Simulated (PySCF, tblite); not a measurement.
# C₃H₁₁AsNSi radical: geometry, infrared bands and EPR parameters

What infrared bands and EPR parameters should C₃H₁₁AsNSi radical (`CN(C)C[SiH][AsH2]`) show?

The runs use tblite 0.8.0 and PySCF 2.14.0, with density-fitted response routines of our own; the level of theory stands in each step. All values are computed, except where a source is named. Atoms are numbered from 0 throughout.

## 1. The molecule as given

17 atoms, charge 0, multiplicity 2; geometry from: force field or distance geometry start.

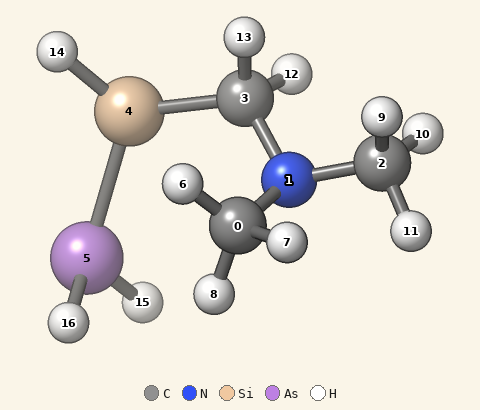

The starting geometry (carbon grey, nitrogen blue, silicon light orange, arsenic purple, hydrogen white), atoms numbered.

## 2. Geometry optimisation with GFN2-xTB

The job: settings as JSON, then the geometry in Å.

```
{"job": {"kind": "relax", "xc": "GFN2-xTB", "basis": "xTB"}, "charge": 0, "multiplicity": 2}
C     -0.474400     1.146500     0.507600
N     -0.631900     0.006200    -0.349200
C     -2.013600    -0.127200    -0.709700
C     -0.075000    -1.206400     0.175200
Si     1.717300    -1.224200     0.552000
As     2.971000     0.405900    -0.413700
H     -0.203400     0.910000     1.534400
H     -1.454700     1.682000     0.559100
H      0.226500     1.855200    -0.000200
H     -2.657400    -0.267500     0.213500
H     -2.110900    -0.945900    -1.437000
H     -2.318900     0.842500    -1.162700
H     -0.226900    -1.968100    -0.635700
H     -0.636700    -1.638200     1.044700
H      2.096200    -1.633100     1.878200
H      3.080000     0.354200    -1.932800
H      2.705700     1.820100     0.166300
```

Launch:

```console
> OMP_NUM_THREADS=1 python probes_run.py task.json out
```

This one command runs all jobs of the session in turn.

The log of the run:

```text
step      E/eV     max force
  0    -514.96994    2.841
  1    -515.27924    2.657
  2    -515.67834    1.892
  3    -515.95876    1.937
  4    -516.12456    1.254
  5    -516.21760    0.875
  6    -516.28033    0.542
  7    -516.31101    0.495
  8    -516.33284    0.383
  9    -516.34441    0.306
 10    -516.35491    0.341
 11    -516.36613    0.326
 12    -516.37598    0.338
 13    -516.38397    0.298
 14    -516.38897    0.238
 15    -516.39313    0.216
 16    -516.39695    0.221
 17    -516.39986    0.141
 18    -516.40191    0.132
 19    -516.40350    0.102
 20    -516.40493    0.131
 21    -516.40623    0.123
 22    -516.40735    0.110
 23    -516.40838    0.104
 24    -516.40963    0.087
 25    -516.41131    0.128
 26    -516.41289    0.113
 27    -516.41381    0.065
 28    -516.41427    0.044
 29    -516.41464    0.053
 30    -516.41509    0.062
 31    -516.41565    0.059
 32    -516.41628    0.063
 33    -516.41697    0.068
 34    -516.41774    0.098
 35    -516.41867    0.120
 36    -516.41981    0.124
 37    -516.42125    0.113
 38    -516.42302    0.109
 39    -516.42499    0.150
 40    -516.42707    0.156
 41    -516.42939    0.132
 42    -516.43245    0.148
 43    -516.43753    0.208
 44    -516.44645    0.278
 45    -516.45806    0.422
 46    -516.46086    0.585
 47    -516.48432    0.392
 48    -516.49982    0.275
 49    -516.51396    0.271
 50    -516.52588    0.257
 51    -516.53610    0.284
 52    -516.54591    0.269
 53    -516.55520    0.289
 54    -516.56790    0.261
 55    -516.58274    0.285
 56    -516.59371    0.287
 57    -516.60466    0.244
 58    -516.61323    0.297
 59    -516.62116    0.250
 60    -516.62698    0.147
 61    -516.63092    0.133
 62    -516.63451    0.149
 63    -516.63808    0.121
 64    -516.64118    0.138
 65    -516.64497    0.142
 66    -516.64919    0.178
 67    -516.65357    0.172
 68    -516.65795    0.181
 69    -516.66191    0.165
 70    -516.66486    0.091
 71    -516.66637    0.096
 72    -516.66719    0.066
 73    -516.66795    0.079
 74    -516.66874    0.069
 75    -516.66948    0.056
 76    -516.67010    0.065
 77    -516.67065    0.060
 78    -516.67127    0.073
 79    -516.67213    0.070
 80    -516.67312    0.082
 81    -516.67408    0.101
 82    -516.67492    0.087
 83    -516.67597    0.086
 84    -516.67750    0.091
 85    -516.67935    0.095
 86    -516.68106    0.078
 87    -516.68226    0.067
 88    -516.68305    0.067
 89    -516.68373    0.065
 90    -516.68452    0.073
 91    -516.68559    0.093
 92    -516.68699    0.106
 93    -516.68878    0.096
 94    -516.69025    0.093
 95    -516.69140    0.093
 96    -516.69247    0.100
 97    -516.69394    0.086
 98    -516.69531    0.062
 99    -516.69601    0.068
100    -516.69654    0.060
101    -516.69739    0.061
102    -516.69869    0.065
103    -516.69957    0.058
104    -516.70011    0.103
105    -516.70100    0.090
106    -516.70205    0.074
107    -516.70490    0.087
108    -516.70797    0.117
109    -516.71126    0.124
110    -516.71355    0.117
111    -516.70280    0.486
112    -516.71580    0.113
113    -516.71682    0.098
114    -516.72100    0.187
115    -516.72234    0.111
116    -516.72443    0.092
117    -516.72653    0.086
118    -516.72890    0.121
119    -516.73131    0.116
120    -516.73513    0.186
121    -516.74030    0.227
122    -516.74431    0.237
123    -516.75114    0.186
124    -516.75630    0.189
125    -516.76066    0.164
126    -516.76387    0.260
127    -516.76736    0.132
128    -516.77026    0.134
129    -516.77551    0.333
130    -516.77878    0.140
131    -516.78300    0.142
132    -516.79049    0.338
133    -516.79731    0.179
134    -516.80613    0.232
135    -516.81837    0.205
136    -516.82042    0.246
137    -516.82695    0.124
138    -516.82995    0.112
139    -516.83460    0.135
140    -516.83916    0.183
141    -516.84385    0.164
142    -516.84653    0.148
143    -516.84868    0.120
144    -516.85056    0.097
145    -516.85245    0.090
146    -516.85374    0.066
147    -516.85479    0.066
148    -516.85551    0.063
149    -516.85630    0.058
150    -516.85736    0.060
151    -516.85872    0.090
152    -516.86017    0.097
153    -516.86163    0.087
154    -516.86305    0.084
155    -516.86421    0.088
156    -516.86527    0.081
157    -516.86655    0.095
158    -516.86829    0.087
159    -516.87039    0.089
160    -516.87228    0.087
161    -516.87359    0.088
162    -516.87413    0.097
163    -516.87501    0.066
164    -516.87555    0.051
165    -516.87604    0.049
166    -516.87623    0.032
167    -516.87639    0.025
168    -516.87652    0.025
169    -516.87661    0.021
170    -516.87667    0.016
171    -516.87671    0.010
172    -516.87673    0.008
```

The steps of the relaxation: (not every step is listed)

```tsv
step	energy from step 0 (eV)	largest force (eV/Å)
0	0.0000	2.8410
1	-0.3093	2.6572
2	-0.7084	1.8917
3	-0.9888	1.9366
4	-1.1546	1.2538
5	-1.2477	0.8747
6	-1.3104	0.5422
7	-1.3411	0.4946
8	-1.3629	0.3835
23	-1.4384	0.1041
38	-1.4531	0.1093
53	-1.5853	0.2891
68	-1.6880	0.1810
83	-1.7060	0.0857
98	-1.7254	0.0622
113	-1.7469	0.0975
128	-1.8003	0.1340
143	-1.8787	0.1199
158	-1.8984	0.0875
167	-1.9065	0.0247
168	-1.9066	0.0248
169	-1.9067	0.0208
170	-1.9067	0.0158
171	-1.9068	0.0102
172	-1.9068	0.0085
```

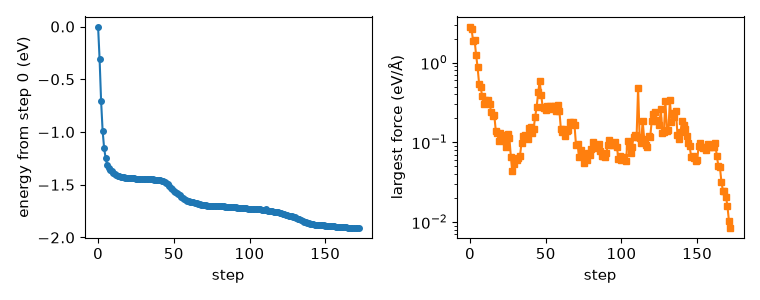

Energy and largest force along the relaxation.

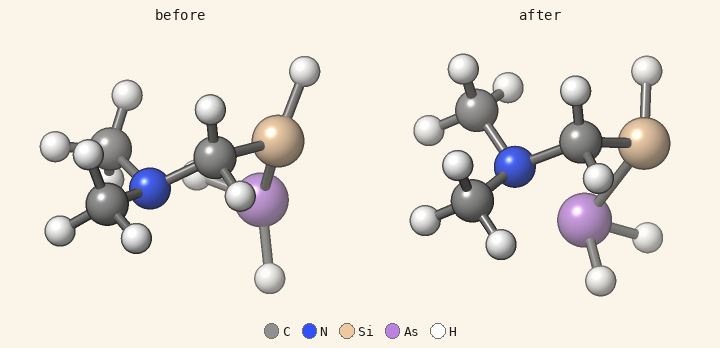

Before and after, at one scale.

Distances of close pairs at the start and the end, largest changes first:

```tsv
bond	before (Å)	after (Å)	change (Å)
C3–Si4	1.832	1.929	+0.098
Si4–As5	2.272	2.330	+0.058
As5–H16	1.551	1.497	-0.055
Si4–H14	1.439	1.490	+0.052
C2–H9	1.134	1.100	-0.034
C3–H12	1.123	1.091	-0.032
C0–H7	1.118	1.090	-0.028
C0–H8	1.119	1.091	-0.027
```

The next job starts from the end point, and lists it.

## 3. Harmonic vibrations with GFN2-xTB

The job: settings as JSON, then the geometry in Å.

```
{"job": {"kind": "ir", "xc": "GFN2-xTB", "basis": "xTB"}, "charge": 0, "multiplicity": 2}
C     -0.569011     1.001591     1.060483
N     -0.494391     0.127457    -0.092544
C     -1.764298     0.102330    -0.794909
C     -0.046129    -1.204578     0.300858
Si     1.879190    -1.088269     0.347846
As     2.185829     0.802642    -0.978995
H     -1.299131     0.648332     1.804727
H     -0.854817     2.002364     0.737529
H      0.410707     1.060281     1.537564
H     -2.580882    -0.291521    -0.171472
H     -1.671113    -0.519364    -1.684678
H     -2.020628     1.114290    -1.107615
H     -0.357342    -1.911001    -0.470236
H     -0.506019    -1.531606     1.242783
H      2.265258    -0.871202     1.770643
H      3.631987     0.499832    -1.290923
H      1.783792     0.070448    -2.220971
```

The log of the run:

```text
mode    cm-1     km/mol
  1      75.8      1.82
  2      79.4      0.41
  3     118.0      0.50
  4     187.5      0.09
  5     204.5      1.93
  6     224.2      0.08
  7     248.8      2.78
  8     362.6      2.86
  9     385.3      9.56
 10     404.7      8.15
 11     427.8     14.34
 12     456.1     21.80
 13     569.8     72.80
 14     661.4     24.28
 15     677.3     11.42
 16     723.6     37.07
 17     776.9     85.40
 18     881.4     24.76
 19    1006.7    154.90
 20    1035.9      4.81
 21    1045.9     19.14
 22    1078.6      3.67
 23    1110.8     10.71
 24    1161.0      6.06
 25    1239.6     19.42
 26    1254.3      2.19
 27    1296.5      8.66
 28    1411.2      1.62
 29    1424.0      0.45
 30    1472.2      0.87
 31    1480.9      2.13
 32    1487.5      4.50
 33    1491.8      1.15
 34    1497.3      4.15
 35    1859.7    770.98
 36    1933.8    519.37
 37    2010.9    507.81
 38    2858.0     14.78
 39    2860.3     34.00
 40    2870.5    197.10
 41    2971.8     24.00
 42    2980.4     44.19
 43    3003.8      1.69
 44    3008.5     59.20
 45    3012.6     33.47
```

Which atoms move in the most intense modes:

```tsv
cm⁻¹	km/mol	atoms
570	72.8	H14 69 %, H16 12 %
777	85.4	C3 30 %, H12 28 %, H13 26 %
1007	154.9	H15 49 %, H16 49 %
1860	771.0	H15 98 %
1934	519.4	H16 98 %
2011	507.8	H14 96 %
2870	197.1	H9 61 %, H13 18 %, H6 14 %
3008	59.2	H11 48 %, H7 44 %
```

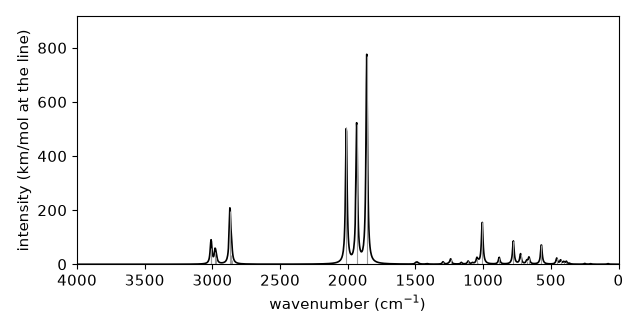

The infrared spectrum from these modes, unscaled. Lines are broadened to a width of 14 cm⁻¹ (Lorentzian).

## 4. EPR parameters: B3LYP/def2-TZVP-core+pcH-1

Settings changed since step 3:

```diff
@@ -1,2 +1,2 @@
-{"job": {"kind": "ir", "xc": "GFN2-xTB", "basis": "xTB"}, "charge": 0, "multiplicity": 2}
+{"job": {"kind": "epr", "basis": "pcH-1"}, "charge": 0, "multiplicity": 2}
 C     -0.569011     1.001591     1.060483
```

With the program's defaults for keys left out, this is: UKS B3LYP, def2-TZVP-core on As, pcH-1 on C H N Si, non-relativistic, mean-field spin-orbit, GIAO.

The log of the run:

```text
UKS, coarse grid
  cycle   1  E = -2701.01813345  |g| = 1.37e+00
  cycle   2  E = -2700.99739569  |g| = 6.46e-01
  cycle   3  E = -2701.03601244  |g| = 3.77e-01
  cycle   4  E = -2701.08309884  |g| = 1.08e-01
  cycle   5  E = -2701.08781473  |g| = 1.79e-02
  cycle   6  E = -2701.08791890  |g| = 5.33e-03
  cycle   7  E = -2701.08793784  |g| = 1.41e-03
  cycle   8  E = -2701.08793664  |g| = 6.59e-04
UKS, final grid
  cycle   1  E = -2701.08788158  |g| = 7.00e-04
  cycle   2  E = -2701.08788138  |g| = 9.53e-04
  cycle   3  E = -2701.08788184  |g| = 5.75e-05
  cycle   4  E = -2701.08788184  |g| = 2.90e-05
E = -2701.08788184 Eh   <S^2> = 0.7521 (exact 0.7500)
g shifts (ppm)      1          2          3
  rmc          -144       -144       -144
  gc             26         55         76
  oz_so       -2966       1464       9458
  total       -3085       1375       9390
hyperfine (MHz)  atom isotope    a_iso     a_fc   dipolar eigenvalues
    0   13C      -0.55      -0.55     -0.96     -0.18      1.14
    1   14N      15.20      15.20     -1.07     -0.90      1.97
    2   13C       3.46       3.46     -0.78     -0.67      1.45
    3   13C      29.37      29.34     -3.81     -2.81      6.62
    4  29Si    -452.38    -452.51   -159.88     79.16     80.72
    5  75As     -40.32     -36.32    -43.83    -38.04     81.87
    6    1H      -0.35      -0.35     -1.00     -0.84      1.84
    7    1H      -0.15      -0.14     -1.08     -0.60      1.67
    8    1H      -1.15      -1.14     -2.61     -1.70      4.32
    9    1H       1.14       1.14     -0.89     -0.54      1.43
   10    1H       0.76       0.76     -1.04     -0.69      1.74
   11    1H       0.65       0.65     -0.88     -0.50      1.38
   12    1H      12.51      12.50     -4.18     -2.59      6.77
   13    1H       9.03       9.02     -2.87     -1.60      4.47
   14    1H      55.82      55.74     -8.58      1.15      7.43
   15    1H       9.95       9.94     -3.07     -0.93      4.00
   16    1H      21.53      21.50     -2.95     -1.19      4.13
```

It took 3.2 min on 1 thread of Arm Neoverse V2, shared host; peak memory 1.4 GiB.

Principal g values 1.99923, 2.00369, 2.01171; g(iso) = 2.00488, against 2.00232 for a free electron.

Mean a(iso) over the nuclei that a row names, and the largest dipolar term of the row (other rows stand at the frozen geometry):

```tsv
nuclei	isotope	a(iso) (MHz)	a(iso) (G, at g = 2.0023)	largest dipolar term (MHz)
Si4	29Si	-452.4	-161.4	-159.9
H14	1H	55.8	19.9	-8.6
As5	75As	-40.3	-14.4	81.9
C3	13C	29.4	10.5	6.6
H15, H16	1H	15.7	5.6	4.1
N1	14N	15.2	5.4	2.0
H12, H13	1H	10.8	3.8	6.8
C0, C2	13C	1.5	0.5	1.4
H6, H7, H8, H9, H10, H11	1H	0.2	0.1	4.3
```

Mulliken spin populations:

C0 0.00; N1 0.01; C2 0.00; C3 0.00; Si4 0.87; As5 0.08; H6 0.00; H7 0.00; H8 0.00; H9 0.00; H10 0.00; H11 0.00; H12 0.00; H13 0.00; H14 0.01; H15 0.00; H16 0.01

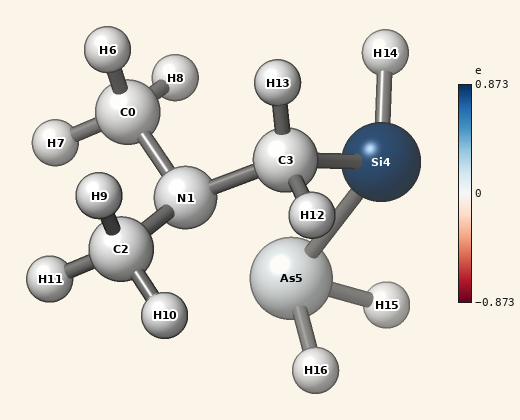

Mulliken spin populations, as colours on the atoms.

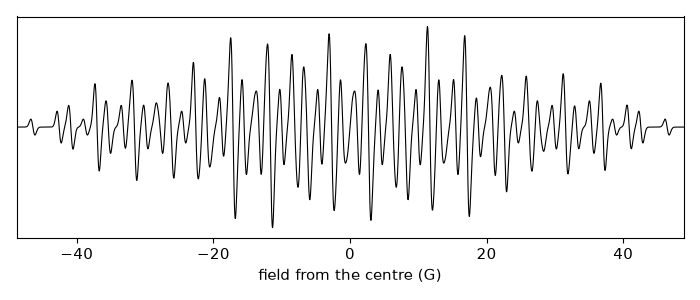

First-order isotropic spectrum (first derivative, main isotopes with spin only, couplings over 0.8 MHz, Gaussian width 0.3 G; couplings of the frozen geometry, rotation of groups not averaged beyond the rows shown).

Orbitals, density, ELF and potential are computed afterwards from the orbital file.

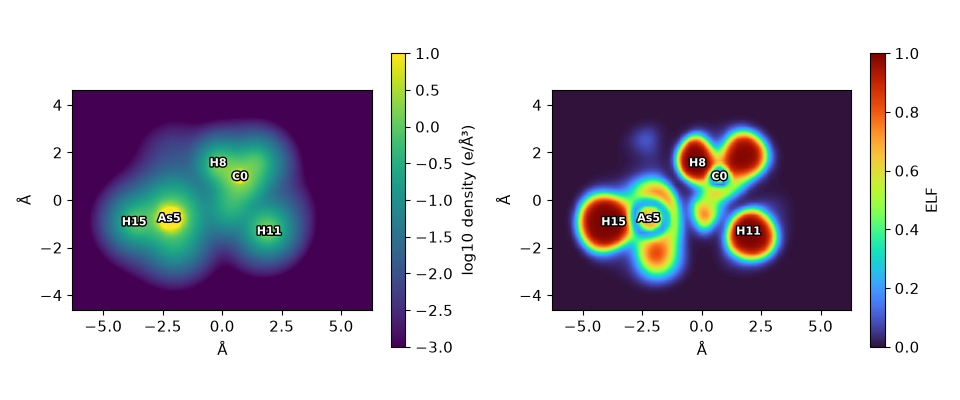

Density (left) and ELF (right) in a plane through or near 5 of the atoms.

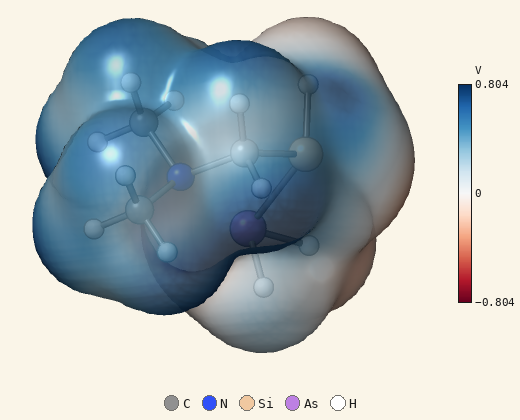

The potential that a unit positive charge feels on the 0.002 e/bohr³ surface, from -0.56 V near As5 to 0.80 V near H12.

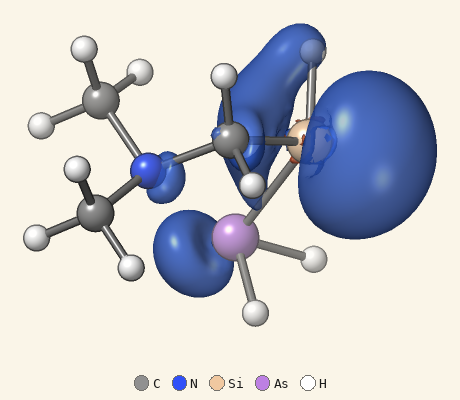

Spin density at ±0.02 e/Å³ (alpha excess blue, beta excess red).

## 5. Results

| quantity | value |
| --- | --- |
| strongest single infrared mode (GFN2-xTB) | 1860 cm⁻¹, 771 km/mol |
| zero-point energy (GFN2-xTB) | 82.0 kcal/mol |
| g(iso) (B3LYP) | 2.00488 |
| ⟨S²⟩ | 0.752 (exact 0.75) |
| largest a(iso) (averaged by class) | 29Si on Si4, -452.4 MHz |
| potential on the surface of density 0.002 e/bohr³, 1st and 99th percentile | -0.56 V and 0.80 V |

In words: Relaxing lowered the energy by 1.907 eV in 172 steps; the close pair that moved most is C3–Si4, from 1.832 to 1.929 Å. No mode is imaginary among the 45: a minimum at this level. The strongest single mode, at 1860 cm⁻¹, moves mainly H15. Unscaled tight-binding wavenumbers are off by several per cent, some by more. Its intensities can rank the bands wrongly. Most of the unpaired spin sits on Si4 (0.87 e). The isotropic g lies 2.6 ppt above the free-electron value. The hyperfine terms hold no scalar relativity, which the heavier nuclei need. These values are for one conformer; the search (at its own cheap level) found 2 more, at 0.06, 1.72 kcal/mol, and measured spectra average over such forms.
